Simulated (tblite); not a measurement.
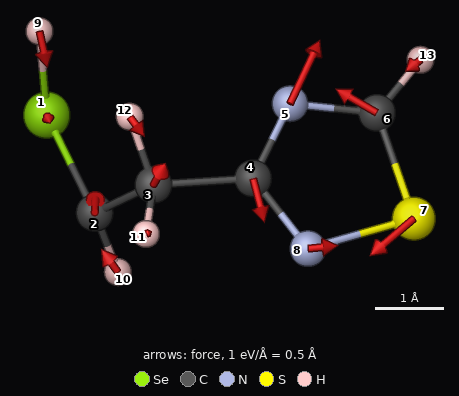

Starting geometry of C$_{4}$H$_{5}$N$_{2}$SSe (multiplicity 2) with the computed forces as red arrows. Style: ball-and-stick. Shown at a tilt.

The calculation used GFN2-xTB geometry optimisation, gas phase in tblite. 

Q: What follows when this structure is relaxed?

A: It isn't relaxed: the largest force vector, on N5, is 2.22 eV/Å. The final displacements have little in common with the starting forces (cosine between the two patterns 0.18). The atom that moves furthest after the best rigid fit is H9 (0.80 Å). By element the largest moves are H 0.80 Å, Se 0.69 Å, C 0.35 Å, N 0.29 Å, S 0.21 Å. Near-neighbour distances that change, for instance: Se1–H9 1.544 → 1.451 Å, Se1–C2 1.931 → 1.848 Å, S7–N8 1.699 → 1.634 Å, C6–S7 1.687 → 1.729 Å. Bond angles that change, for instance: C2–Se1–H9 107.1° → 95.5°, C2–C3–C4 114.3° → 106.7°, Se1–C2–C3 115.2° → 119.8°. Among other motions, torsion angles change about C2–C3 by about 30°, C3–C4 by about 20°. The energy falls by 0.549 eV in 82 geometry steps. Cost: 0.44 s on 1 thread of AMD EPYC 9R45 96-Core Processor, on a shared host.
